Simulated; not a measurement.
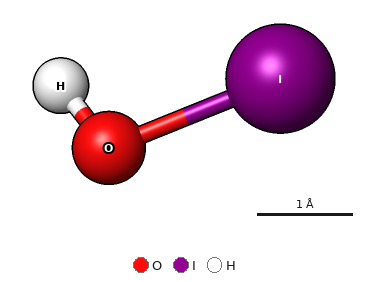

Figure 1. The structure as given in the input (ball-and-stick view, seen at a tilt). Bond lengths as drawn: H–O 0.97 Å and I–O 1.96 Å.

# Single-point calculation of HIO

System: HIO.
Method: B3LYP/def2-SVPD, RKS, core potentials def2-SVPD.

## The input
```yaml
crystal:
  periodic: [false, false, false]
  atoms:
    - {symbol: O, position_ang: [-1.408570, -0.507630, -0.623710]}
    - {symbol: I, position_ang: [-0.291400, -1.696230, -1.710090]}
    - {symbol: H, position_ang: [-0.811000, 0.118090, -0.196070]}
basis:
  gaussian:
    orbitals: def2-SVPD
    ghost_atoms: [{symbol: O, position_ang: [0.403230, 0.985920, 0.708830]}, {symbol: I, position_ang: [2.167710, 0.113550, 0.560920]}, {symbol: H, position_ang: [0.293480, 1.279900, 1.616220]}]
hamiltonian: {xc: {name: B3LYP}}
```

Machine: 1 thread of Intel Xeon @ 2.50GHz (Skylake/Cascade Lake), 189 GiB of memory available, shared host.

Run as:
```bash
dft run job.yaml --threads 1 --pin off --max-ram 2610MiB --events-out events.jsonl --progress --plain --runs-dir runs
```

## Output
```
Functional definition: B3LYP
  name "B3LYP"
  parameter a0 = 0.2
  parameter ax = 0.72
  parameter ac = 0.81
  exchange = (1 - a0 - ax)*slater_x + ax*b88_x + a0*exact_x
  correlation = (1 - ac)*vwn_rpa_c + ac*lyp_c
1122 factors; their error is unknown
mean field evaluation 1: about -10159.3934 eV, gradient 5.1e1 eV
mean field evaluation 2: about -10133.6106 eV, gradient 1.2e2 eV
mean field evaluation 4: about -10164.1208 eV, gradient 3.5e0 eV
mean field evaluation 8: about -10164.2598 eV, gradient 3.6e-2 eV
mean field -10164.25976656 eV, -373.5296568383 hartree, gradient 1.9e-5 eV, S^2 0.000000; 0 other end points of the search recorded, 0 dependent functions left out
reference -10164.26002076 eV, -373.5296661801 hartree; 17, 17 occupied and 115, 115 virtual orbitals, 1122 factors
Total energy: -10164.26002076 eV, -373.5296661801 hartree
```

## Summary

```json
{"quantity": "outcome", "value": "converged"}
{"quantity": "total energy", "value": "−373.529666 hartree"}
{"quantity": "basis functions", "value": "132"}
{"quantity": "SCF solution under orbital rotations", "value": "stable"}
{"quantity": "wall time", "value": "7.5 s"}
{"quantity": "peak memory", "value": "0.21 GiB"}
```
